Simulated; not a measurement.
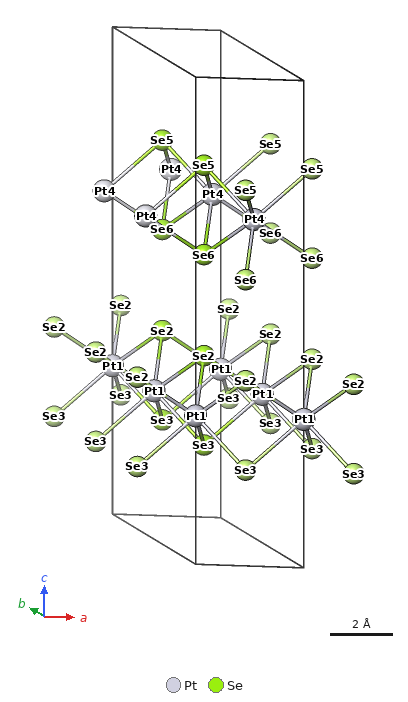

**Figure 1.** The structure (ball-and-stick view of the 1 × 2 repeat of the cell, with the vacuum cut short, seen slightly off an axis; neighbours outside the cell are drawn fainter; atoms are numbered from 1 in the order of the input). An atom can appear more than once, as a periodic image. Near neighbours in the periodic cell (some may lie outside the picture): Pt has 6 Se at 2.55 Å; Se has 3 Pt at 2.55 Å.

**What a change does: single-point calculation on PtSe2**

System: PtSe2 (slab, 6 atoms in the cell).
Method of the first run: DFT PBE+D3(BJ), scalar-relativistic, plane waves, PAW, PAW set soft_1, no spin polarisation.

Text and figures count atoms from 1; the logs count them from 0 in places.

**The input, the first run**
```yaml
crystal:
  lattice:
    - [3.5659183042, 0.0, 0.0]
    - [-1.7829591521, 3.0881758393, 0.0]
    - [0.0, 0.0, 23.5292623545]
  atoms:
    - { symbol: Pt, position: [0.0, 0.0, 0.2553125337] }
    - { symbol: Se, position: [0.3333333333, 0.6666666667, 0.319373853] }
    - { symbol: Se, position: [0.3333333333, 0.6666666667, 0.1912512144] }
    - { symbol: Pt, position: [0.6666666667, 1.3333333333, 0.5283610926] }
    - { symbol: Se, position: [0.3333333333, 0.6666666667, 0.5924224119] }
    - { symbol: Se, position: [0.3333333333, 0.6666666667, 0.4642997733] }
basis:
  ecutwfc: 420
kpoints:
  mp_grid: { grid: [9, 9, 1] }
hamiltonian:
  xc: pbe
  pseudopotentials: { kind: paw, paw: { folder: soft_1 } }
  dispersion: d3bj
scf:
  occupations: { method: gaussian, width: 0.1 }
output:
  forces: true
  eigenvalues: true
efield:
  axis: 3
  dipole_correction: true
  ramp_width: 0.04
```

Command:
```bash
dft run input.yaml --threads 1 --pin off --max-ram 3072MiB --backend cpu --events-out ev --progress --plain --runs-dir out
```

Hardware: 1 thread of AMD EPYC (Zen 5), 32 GiB of memory available, shared host.

**Output, shortened to warnings, some set-up lines, iterations and results (the first run)**
```
Basis set: ecut = 420 eV, 5017 PW (Γ), exchange–correlation on 48×48×320 points (8 copies of the dense FFT grid, shifted against one another)
Symmetry: 6 space group operations
k-points: 12 of 81 (time reversal used)
Initial density: superposition of atomic densities (neutral atoms: chi_scale 0, normalization atom)
[...]
SCF iter   1: F=—  HF=-46928.682628 eV  |F-HF|=—  |Δ(HF+E_count)|=         —  Δρ=4.61e-2  dr2=6.07e0  ethr=3.10e-3  p=0.000 e·Å  D=2.40e-6 V/Å  ΔV_dip=-0.00 eV  …
SCF iter   2: F=—  HF=-46927.992884 eV  |F-HF|=—  |Δ(HF+E_count)|=   6.90e-1  Δρ=2.23e-2  dr2=1.23e0  ethr=3.10e-3  p=-0.001 e·Å  D=-3.61e-4 V/Å  ΔV_dip=0.01 eV  …
SCF iter   3: F=—  HF=-46927.633971 eV  |F-HF|=—  |Δ(HF+E_count)|=   3.59e-1  Δρ=5.29e-3  dr2=9.92e-2  ethr=1.23e-3  p=0.000 e·Å  D=4.04e-5 V/Å  ΔV_dip=-0.00 eV  …
SCF iter   4: F=—  HF=-46927.606119 eV  |F-HF|=—  |Δ(HF+E_count)|=   2.79e-2  Δρ=1.16e-3  dr2=7.88e-3  ethr=9.92e-5  p=0.000 e·Å  D=8.25e-5 V/Å  ΔV_dip=-0.00 eV  …
SCF iter   5: F=—  HF=-46927.605097 eV  |F-HF|=—  |Δ(HF+E_count)|=   1.02e-3  Δρ=2.79e-4  dr2=2.30e-4  ethr=7.88e-6  p=-0.000 e·Å  D=-5.25e-6 V/Å  ΔV_dip=0.00 eV  …
SCF iter   6: F=—  HF=-46927.605136 eV  |F-HF|=—  |Δ(HF+E_count)|=   3.84e-5  Δρ=5.38e-5  dr2=1.55e-5  ethr=2.30e-7  p=0.000 e·Å  D=2.19e-5 V/Å  ΔV_dip=-0.00 eV  …
SCF iter   7: F=—  HF=-46927.605159 eV  |F-HF|=—  |Δ(HF+E_count)|=   2.33e-5  Δρ=1.14e-5  dr2=3.48e-7  ethr=1.55e-8  p=-0.000 e·Å  D=-7.57e-6 V/Å  ΔV_dip=0.00 eV  …
SCF iter   8: F=-46927.605159 eV  HF=-46927.605159 eV  |F-HF|=4.26e-8  |Δ(HF+E_count)|=   1.72e-7  Δρ=3.30e-6  dr2=3.94e-8  ethr=1.00e-10  p=0.000 e·Å  D=4.39e-6 V/Å  …
SCF 1 converged in 8 iterations: F = -46927.605159 eV  dr2 = 3.94e-8
SCF converged after 8 iterations
Free energy (F): -46927.605159 eV
Harris-Foulkes:  -46927.605159 eV  (|F-HF|=4.26e-8)
Internal energy: -46927.587560 eV  (E = F + TS)
E sigma→0 (E₀):  -46927.596360 eV
Entropy (-TS):   -0.017599 eV (-2.933 meV/atom)
Fermi energy:    3.545309 eV
Dipole field:    D = 0.000016 V/Å  (p = 0.000023 e·Å, saw-weighted, corrected)
Work function:   Φ+ = 4.7376 eV   Φ− = 4.7380 eV
Levels:          The Fermi level and band energies are counted from a zero that moves with the ramp; work functions are not
--- Per-component energies (eV) ---
  E_band       = -2871.154244
  E_kinetic    = 1632.603871
  E_local      = -94349.263768  (includes V_loc(G=0)·N_el)
  E_nonlocal   = -1005.641488
  E_hartree    = 46572.011862
  E_xc         = -802.346013
  E_vxc        = -900.651818  (∫ρ·V_xc dr)
  E_paw        = -27490.391481  (= ΣΔE_a)
  E_vpaw       = -1392.219020  (= ΣTr[D̂ρ^β])
  E_aug_tail   = 0.000706  (compensation charges beyond the density's cutoff)
  E_efield     = 0.000000  (sawtooth field / dipole correction)
  E_vefield    = 0.000000  (∫n·V_field dr)
  E_ewald      = 28517.583413
  E_disp       = -2.144662  (pairwise vdW)
  E_smearing   = -0.017599  (= −TS)
  E_closure    = 0.000000  (closes the sum)
  Σ components = -46927.605159   (vs F -46927.605159, Δ=0.00e0)
--- Forces (eV/Å), atoms counted from 1 ---
  atom   1  Pt     0.00000000     0.00000000     0.32841153
  atom   2  Se    -0.00000000    -0.00000000     0.03062463
  atom   3  Se    -0.00000000    -0.00000000    -0.10412631
  atom   4  Pt    -0.00000000    -0.00000000    -0.32842352
  atom   5  Se     0.00000000     0.00000000     0.10411003
  atom   6  Se     0.00000000     0.00000000    -0.03058464
  max |Σ_I F_I| component: 1.17e-5 eV/Å
```

The input of the second run differs as follows (lines with − go, lines with + come):
```diff
-    - { symbol: Pt, position: [0.6666666667, 1.3333333333, 0.5283610926] }
-    - { symbol: Se, position: [0.3333333333, 0.6666666667, 0.5924224119] }
-    - { symbol: Se, position: [0.3333333333, 0.6666666667, 0.4642997733] }
+    - { symbol: Pt, position: [1.0, 1.5, 0.5283610926] }
+    - { symbol: Se, position: [0.6666666667, 0.8333333333, 0.5924224119] }
+    - { symbol: Se, position: [0.6666666667, 0.8333333333, 0.4642997733] }
```

Predict how the results change.

With the same functional and potentials, the second run lies 1.2 meV per atom lower. The largest force goes from 0.328 to 0.386 eV/Å. The number of SCF iterations is the same. The irreducible k-points go from 12 to 25. On the same kind of shared host the second run took about 1.5 times as long.

**Output, shortened to warnings, some set-up lines, iterations and results (the second run)**
```
Basis set: ecut = 420 eV, 5017 PW (Γ), exchange–correlation on 48×48×320 points (8 copies of the dense FFT grid, shifted against one another)
Symmetry: 2 space group operations
k-points: 25 of 81 (time reversal used)
Initial density: superposition of atomic densities (neutral atoms: chi_scale 0, normalization atom)
[...]
SCF iter   1: F=—  HF=-46928.702364 eV  |F-HF|=—  |Δ(HF+E_count)|=         —  Δρ=4.64e-2  dr2=6.15e0  ethr=3.10e-3  p=0.000 e·Å  D=2.40e-6 V/Å  ΔV_dip=-0.00 eV  …
SCF iter   2: F=—  HF=-46927.930015 eV  |F-HF|=—  |Δ(HF+E_count)|=   7.72e-1  Δρ=2.00e-2  dr2=9.87e-1  ethr=3.10e-3  p=-0.000 e·Å  D=-2.21e-4 V/Å  ΔV_dip=0.01 eV  …
SCF iter   3: F=—  HF=-46927.645822 eV  |F-HF|=—  |Δ(HF+E_count)|=   2.84e-1  Δρ=5.85e-3  dr2=1.19e-1  ethr=9.87e-4  p=-0.000 e·Å  D=-4.77e-5 V/Å  ΔV_dip=0.00 eV  …
SCF iter   4: F=—  HF=-46927.614056 eV  |F-HF|=—  |Δ(HF+E_count)|=   3.18e-2  Δρ=1.38e-3  dr2=1.01e-2  ethr=1.19e-4  p=0.000 e·Å  D=5.23e-5 V/Å  ΔV_dip=-0.00 eV  …
SCF iter   5: F=—  HF=-46927.612574 eV  |F-HF|=—  |Δ(HF+E_count)|=   1.48e-3  Δρ=3.29e-4  dr2=4.21e-4  ethr=1.01e-5  p=-0.000 e·Å  D=-1.16e-5 V/Å  ΔV_dip=0.00 eV  …
SCF iter   6: F=—  HF=-46927.612577 eV  |F-HF|=—  |Δ(HF+E_count)|=   2.67e-6  Δρ=5.98e-5  dr2=2.16e-5  ethr=4.21e-7  p=0.000 e·Å  D=2.01e-5 V/Å  ΔV_dip=-0.00 eV  …
SCF iter   7: F=—  HF=-46927.612611 eV  |F-HF|=—  |Δ(HF+E_count)|=   3.43e-5  Δρ=1.41e-5  dr2=5.31e-7  ethr=2.16e-8  p=-0.000 e·Å  D=-7.53e-6 V/Å  ΔV_dip=0.00 eV  …
SCF iter   8: F=-46927.612611 eV  HF=-46927.612611 eV  |F-HF|=4.46e-8  |Δ(HF+E_count)|=   3.03e-7  Δρ=3.67e-6  dr2=4.90e-8  ethr=1.00e-10  p=0.000 e·Å  D=3.81e-6 V/Å  …
SCF 1 converged in 8 iterations: F = -46927.612611 eV  dr2 = 4.90e-8
SCF converged after 8 iterations
Free energy (F): -46927.612611 eV
Harris-Foulkes:  -46927.612611 eV  (|F-HF|=4.46e-8)
Internal energy: -46927.593929 eV  (E = F + TS)
E sigma→0 (E₀):  -46927.603270 eV
Entropy (-TS):   -0.018683 eV (-3.114 meV/atom)
Fermi energy:    3.553240 eV
Dipole field:    D = -0.000001 V/Å  (p = -0.000001 e·Å, saw-weighted, corrected)
Work function:   Φ+ = 4.7255 eV   Φ− = 4.7255 eV
Levels:          The Fermi level and band energies are counted from a zero that moves with the ramp; work functions are not
--- Per-component energies (eV) ---
  E_band       = -2871.346302
  E_kinetic    = 1632.397886
  E_local      = -94339.634411  (includes V_loc(G=0)·N_el)
  E_nonlocal   = -1005.667173
  E_hartree    = 46567.184623
  E_xc         = -802.248254
  E_vxc        = -900.526235  (∫ρ·V_xc dr)
  E_paw        = -27490.417729  (= ΣΔE_a)
  E_vpaw       = -1392.269020  (= ΣTr[D̂ρ^β])
  E_aug_tail   = 0.000663  (compensation charges beyond the density's cutoff)
  E_efield     = 0.000000  (sawtooth field / dipole correction)
  E_vefield    = 0.000000  (∫n·V_field dr)
  E_ewald      = 28512.937121
  E_disp       = -2.146655  (pairwise vdW)
  E_smearing   = -0.018683  (= −TS)
  E_closure    = -0.000000  (closes the sum)
  Σ components = -46927.612611   (vs F -46927.612611, Δ=0.00e0)
--- Forces (eV/Å), atoms counted from 1 ---
  atom   1  Pt    -0.04996453    -0.02884704     0.38199291
  atom   2  Se     0.01916145     0.01106287     0.01847083
  atom   3  Se     0.02129460     0.01229445    -0.11795369
  atom   4  Pt     0.04996516     0.02884740    -0.38199224
  atom   5  Se    -0.02129461    -0.01229445     0.11793966
  atom   6  Se    -0.01916178    -0.01106306    -0.01844786
  max |Σ_I F_I| component: 9.61e-6 eV/Å
```

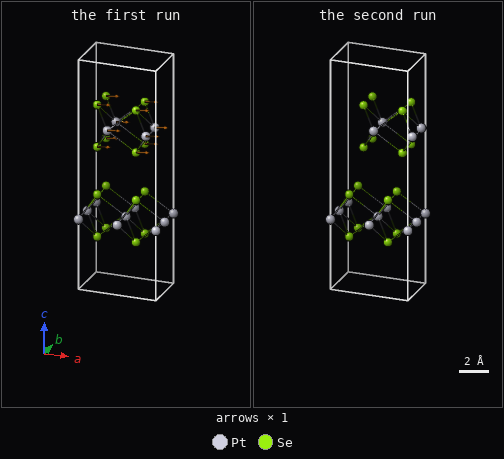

**Figure 2.** The two input geometries at one scale (ball-and-stick view of the 2 × 2 repeat of the cell, with the vacuum cut short, seen slightly off an axis). The orange arrows on the first give the shifts of the atoms relative to the cell, at true length. The largest moves, 1.03 Å, are those of Pt and Se atoms. Largest moves by element: Se 1.03 Å, Pt 1.03 Å. The cell stays as it was.

**The two runs side by side**

```csv
quantity,the first run,the second run
outcome,converged,converged
free energy per atom (eV),−7821.2675,−7821.2688
"energy per atom, smearing taken to zero (eV)",−7821.2661,−7821.2672
gap on the mesh (eV),0.00,0.00
work function (eV),4.74,4.73
largest force (eV/Å),0.328,0.386
SCF iterations,8,8
irreducible k-points,12,25
plane waves at Γ,5017,5017
wall time (shared host),5.5 s,8.4 s
```

For both runs: Spin–orbit coupling is left out, which matters for Pt.
